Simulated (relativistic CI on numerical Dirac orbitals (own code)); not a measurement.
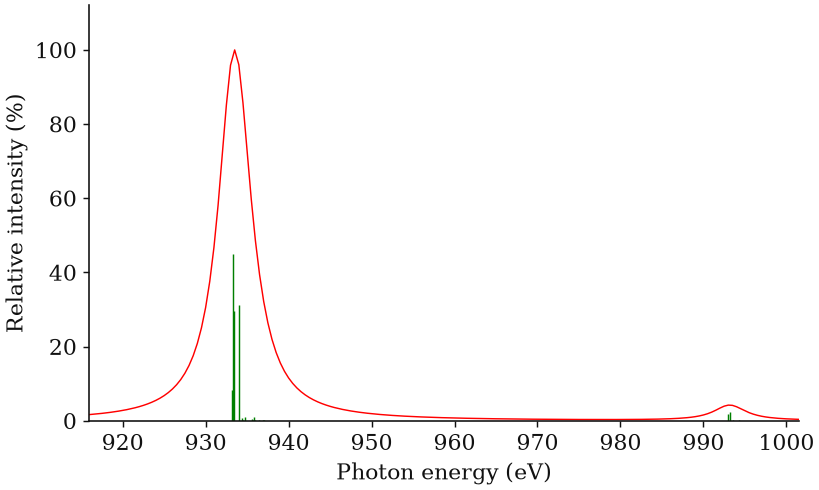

N₄,₅ X-ray absorption of Cf²⁺ (californium, Z = 98), [Rn] 5f¹⁰, in no crystal field (free ion). Sticks are the strongest transitions, on a scale of their own. Multiplet model: relativistic Dirac–Coulomb–Breit theory, one configuration a step, Slater integrals scaled by 0.8, 10 K, Voigt broadening (Lorentzian 4.5 eV, Gaussian 0.5 eV full widths), computed with a radial Dirac CI code.

> Give the peaks, the centroid and the ground-state spin.

The main maxima lie at 933.5 eV (100), heights in % of the largest; the centroid is at 935.9 eV. The lower edge holds 0.96 of the intensity (branching ratio, edges parted at 966 eV), and the core spin-orbit splitting of the orbitals is 60.1 eV. The ground state has S = 1.80.

Caveat: free-ion energies, so absolute edge positions are off by a few eV from solids.
